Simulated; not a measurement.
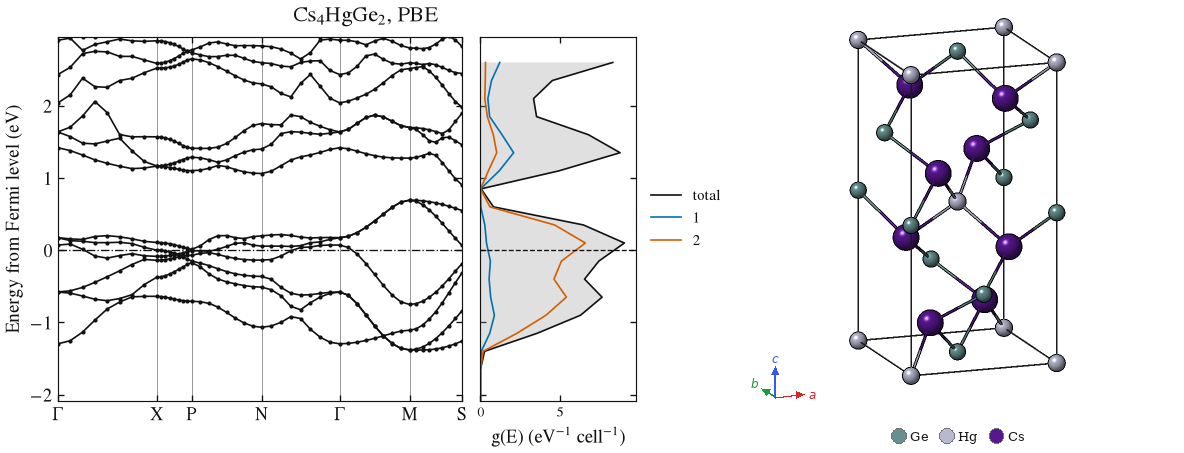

Band structure and density of states, beside the structure. Energies are counted from the Fermi level. The path runs straight from each named point to the next. The partial curves are projected on Löwdin-orthogonalised atomic shells; they sum to less than the total at higher energies, where shells without a projector contribute.

Calculation on Cs₄HgGe₂, space group I-4, 7 atoms in the cell; a = 6.34 Å, b = 6.34 Å, c = 7.76 Å, α = 65.90°, β = 65.90°, γ = 90.00°.

Level of theory: DFT with PBE, PAW plane waves, no spin polarisation, 5×5×4 k mesh, 420 eV cutoff, cold smearing of 0.091 eV.

Q: The numbered curves are projections. Which is which? The candidates: Cs 6s, Ge 4p.

A: 1 is Cs 6s; 2 is Ge 4p.

Q: Does this material conduct, going by its bands?

A: A metal: bands cross the Fermi level along this path.

The structure was built from a prototype or by substitution, so it need not be a known phase. The atoms aren't at rest in this cell (largest force 2.6 eV/Å), so the relaxed material can differ. The cell is at 15 GPa in this functional. Spin-orbit coupling is left out, which matters for Hg.

The run behind this (7 atoms in its input) needed 2.4 min of wall time on one thread (processor not recorded). The program was a development build.
